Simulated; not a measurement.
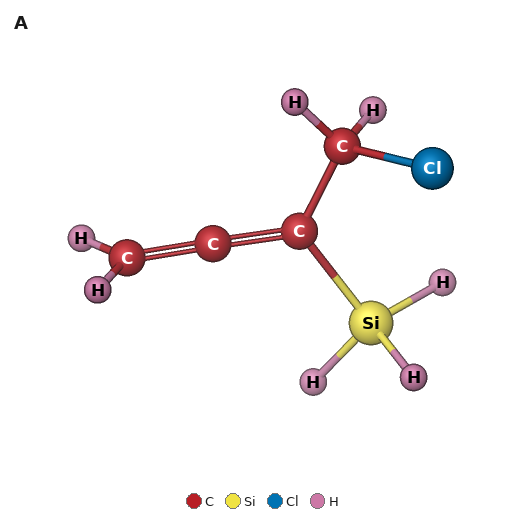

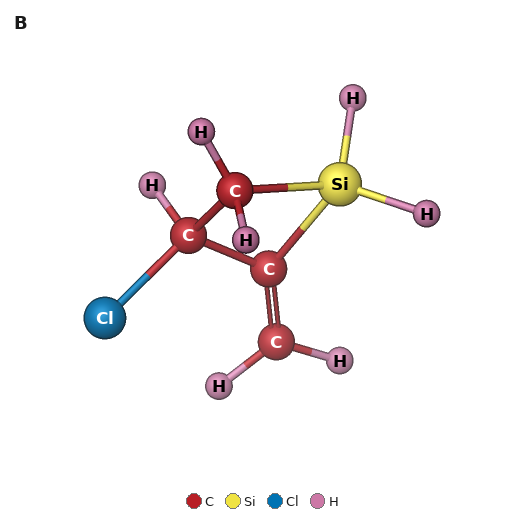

2 stationary structures of one formula. Geometries: PBE-D4/def2-SVP. Electronic energies: PBE-D4/def2-SVP, without zero-point energy. No frequency run is at hand to confirm each as a minimum. Each is one conformer, not always the lowest.

Are they conformers, stereoisomers or constitutional isomers?

Answer. They are constitutional isomers of C4H7ClSi: A `C=C=C([SiH3])CCl`, B `C=C1[SiH2]C[C@@H]1Cl`.

Rank them by energy, lowest first.

Answer. B is lowest; A lies 14.6 kcal/mol above it.

Cost: of two timed runs behind this (inputs of 13 atoms), the shorter took 18 s of wall time and the longer 38 s, on 2 threads of AMD EPYC 7R13. The hosts were shared, and the program was a development build.
